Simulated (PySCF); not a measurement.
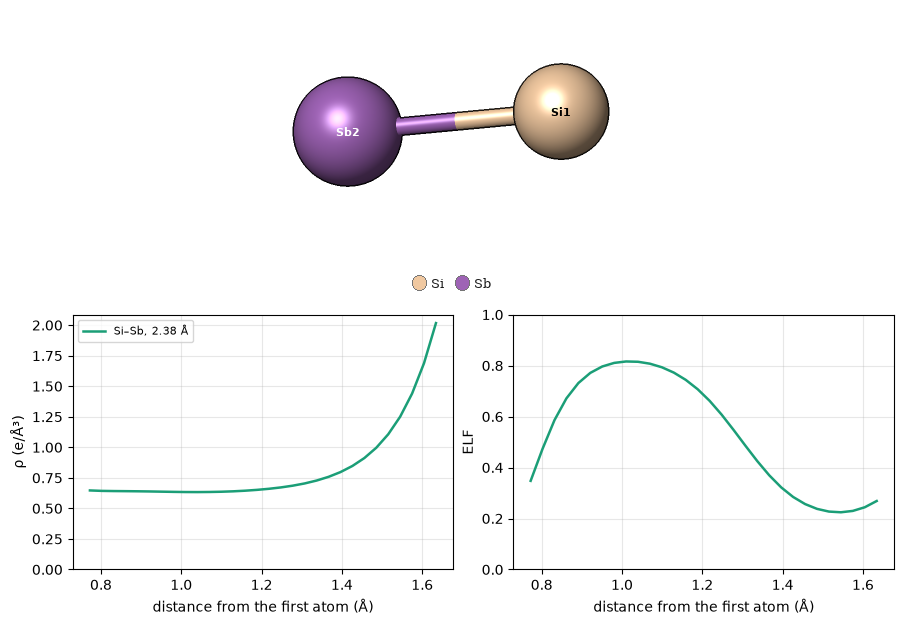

Figure 1: SiSb (doublet). Electron density and ELF along straight lines between neighbouring atoms. The curves leave out the atomic cores. The structure is drawn too.

Core potentials replace the inner electrons of Sb.

Computed with PBE0/def2-TZVPP, non-relativistic Hamiltonian with scalar-relativistic core potentials where named, at a bond length of 2.377 Å (PySCF 2.14.0).

```xyz
2

Si    0.0000    0.0000   -1.9303
Sb    0.0000    0.0000    0.4467
```

### What can be read from the curves?

Si–Sb (2.38 Å): ρ at the midpoint is about 0.65 e/Å³; the ELF peaks at about 0.80 in the valence shell of Si, 1.0 Å from its nucleus, and drops to about 0.20 between the two atoms.
